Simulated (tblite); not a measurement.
# Run report: CH2GeNO, frequency calculation

The run: frequency calculation of CH2GeNO, multiplicity 2, SMILES O=C=[N][GeH2]. Method and program: GFN2-xTB, U-SCC (tblite 0.8.0).

The geometry was optimised with GFN2-xTB.

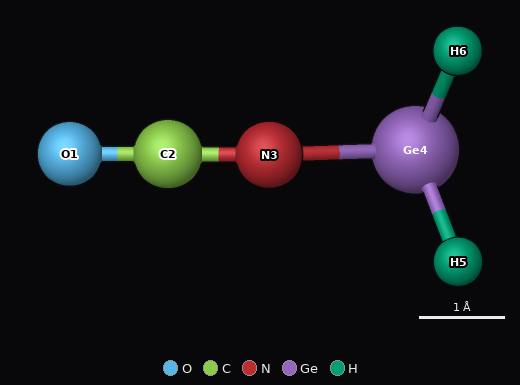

*The structure as given in the input (ball-and-stick view, seen at a tilt; atoms are numbered from 1 in the order of the input). Sticks mark near contacts.*

Input file (xtb_job.py)
```python
import json
import numpy as np
from tblite.interface import Calculator
from tblite.interface import symbols_to_numbers
from ase.data import atomic_masses

symbols = list(map(str, np.loadtxt("start.xyz", skiprows=2, usecols=0, dtype=str, ndmin=1)))
numbers = np.array(symbols_to_numbers(symbols))
positions = np.loadtxt("start.xyz", skiprows=2, usecols=(1, 2, 3), ndmin=2) / 0.529177210903

calc = Calculator("GFN2-xTB", numbers, positions, charge=0, uhf=1)
calc.set("verbosity", 0)
calc.set("accuracy", 0.01)
calc.add("spin-polarization", 1.0)
res = calc.singlepoint()
h = 0.005  # bohr
n = positions.size
H, D = np.zeros((n, n)), np.zeros((n, 3))
for a in range(n):
    g, d = [], []
    for sign in (1, -1):
        x = positions.ravel().copy()
        x[a] += sign * h
        calc.update(x.reshape(-1, 3))
        y = calc.singlepoint()
        g.append(y.get('gradient').ravel())
        d.append(y.get('dipole'))
    H[a], D[a] = (g[0] - g[1]) / (2 * h), (d[0] - d[1]) / (2 * h)
mass = np.repeat(atomic_masses[numbers], 3)
H = (H + H.T) / 2 / np.sqrt(np.outer(mass, mass))
# project out translations and rotations
com = positions - atomic_masses[numbers] @ positions / atomic_masses[numbers].sum()
T = [np.tile(v, len(numbers)) for v in np.eye(3)] + [np.cross(com, v).ravel() for v in np.eye(3)]
U, sv, _ = np.linalg.svd((np.array(T) * np.sqrt(mass)).T)
Q = U[:, (sv > 1e-3 * sv.max()).sum():]
w, V = np.linalg.eigh(Q.T @ H @ Q)
freq = np.sign(w) * np.sqrt(np.abs(w)) * 5140.487
inten = (((Q @ V).T / np.sqrt(mass)) @ D) ** 2
inten = inten.sum(axis=1) * 974.88
print(f"E = {res.get('energy'):.8f} Eh, max gradient {np.abs(res.get('gradient')).max():.2e} Eh/bohr")
print("mode   frequency/cm^-1   IR/(km/mol)")
for i, (v, s) in enumerate(zip(freq, inten), 1):
    print(f"{i:4d} {v:14.2f} {s:14.3f}")
zpe = freq[freq > 0].sum() / 2 / 219474.63
print(f"imaginary modes: {(freq < -10).sum()}, zero-point energy {zpe:.6f} Eh = {zpe * 627.5095:.4f} kcal/mol")
out = {k: np.asarray(res.get(k)).tolist() for k in ("energy", "gradient", "charges", "dipole", "orbital-energies", "orbital-occupations")}
out.update(symbols=symbols, positions=(positions * 0.529177210903).tolist(), frequencies=freq.tolist(), intensities=inten.tolist(), zpe=zpe)
json.dump(out, open("results.json", "w"))
```

File start.xyz
```
6
start geometry
O      1.572717    -2.022291     1.090295
C      0.912813    -1.187980     0.635118
N      0.284864    -0.286887     0.172906
Ge    -1.141775     0.571077    -0.554620
H     -0.411132     1.164825    -1.813236
H     -1.217498     1.761256     0.469547
```

Run on 1 thread of Intel Xeon @ 2.70GHz, 189 GiB of memory available, shared host.

Command:
```bash
python xtb_job.py
```

What the program printed
```
E = -12.06716085 Eh, max gradient 2.82e-05 Eh/bohr
mode   frequency/cm^-1   IR/(km/mol)
   1          68.17          0.525
   2         113.88          2.293
   3         408.28         73.615
   4         497.60         53.567
   5         520.85         38.646
   6         585.92         25.221
   7         598.79         85.218
   8         770.03        188.783
   9        1392.64        213.058
  10        1448.34         10.724
  11        1590.38        664.060
  12        2474.74       1669.445
imaginary modes: 0, zero-point energy 0.023852 Eh = 14.9671 kcal/mol
```

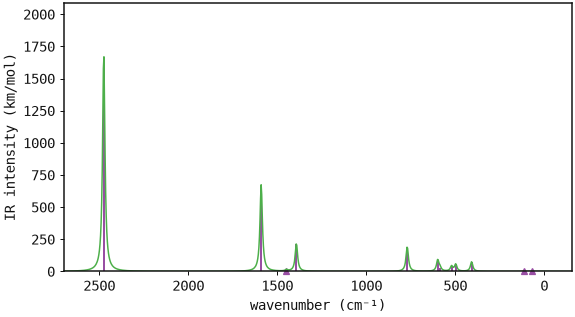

*Harmonic infrared spectrum, unscaled: sticks (degenerate modes added up, dark ones marked on the axis) with a Lorentzian envelope of 16 cm⁻¹ full width, scaled to the tallest stick.*

12 modes from 68 to 2475 cm⁻¹, none imaginary. The strongest line is at 2475 cm⁻¹ (1669 km/mol). All modes, in cm⁻¹ (km/mol): 68 (0.5), 114 (2.3), 408 (74), 498 (54), 521 (39), 586 (25), 599 (85), 770 (189), 1393 (213), 1448 (10.7), 1590 (664), 2475 (1669).

Summary

| quantity | value |
| --- | --- |
| outcome | converged |
| total energy | −12.067161 hartree |
| basis functions | 23 |
| largest force | 0.002 eV/Å |
| zero-point energy | 0.023852 hartree |
| dipole moment | 2.76 D |
| wavenumbers, lowest and highest | 68 and 2475 cm⁻¹ |
| peak memory | 0.067 GiB |

Cost: the tblite run behind this (6 atoms in its input) took 0.37 s of wall time on one thread of Intel Xeon at 2.7 GHz. The machine was shared with other jobs, which can slow a run.
